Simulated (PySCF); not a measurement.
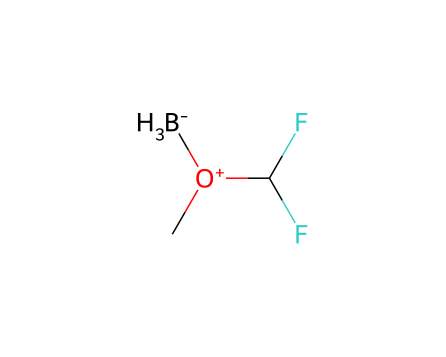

The computed structure is the end point of a PBE0-D3(BJ)/def2-SVP optimisation. No frequency run is at hand to confirm it as a minimum. Level of theory: WP04/pcSseg-1, gas phase (PySCF 2.14.0).

Predict the main results.

The species is C₂H₇BF₂O (`[BH3-][O+](C)C(F)F`).
- dipole moment: 5.49 D
- HOMO energy (Kohn–Sham orbital): −9.30 eV
- LUMO energy (Kohn–Sham orbital): −0.89 eV
- HOMO–LUMO gap: 8.42 eV

Run time: the WP04/pcSseg-1 NMR shielding run behind this (13 atoms in its input) took 11 s of wall time on one thread of Arm Neoverse V1, with a peak memory of 0.73 GiB. The host was shared, so the time is rough.
